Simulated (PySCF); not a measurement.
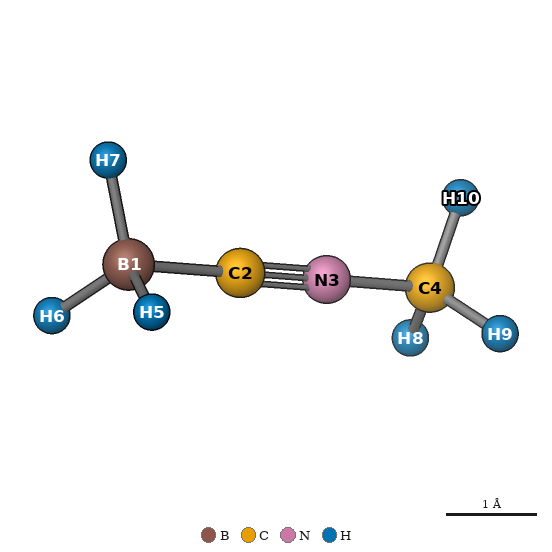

Numbered structure. The geometry was computed by an optimisation with GFN2-xTB. No frequency run is at hand to confirm it as a minimum.

> Describe the coordination of atom 4.

C4 has 4 neighbours (N3 at 1.39, H8 at 1.09, H9 at 1.09, H10 at 1.09 Å); the arrangement is tetrahedral.

> How are the neighbours of atom 3 arranged?

N3 has 2 neighbours (C2 at 1.17, C4 at 1.39 Å); the arrangement is linear.

> How are the neighbours of atom 1 arranged?

B1 has 4 neighbours (C2 at 1.51, H5 at 1.19, H6 at 1.19, H7 at 1.19 Å); the arrangement is tetrahedral.

> Describe the coordination of atom 2.

C2 has 2 neighbours (B1 at 1.51, N3 at 1.17 Å); the arrangement is linear.

The TDDFT CAM-B3LYP/def2-SVPD run behind this (10 atoms in its input) took 8.5 s (wall time) on one thread (processor not recorded).
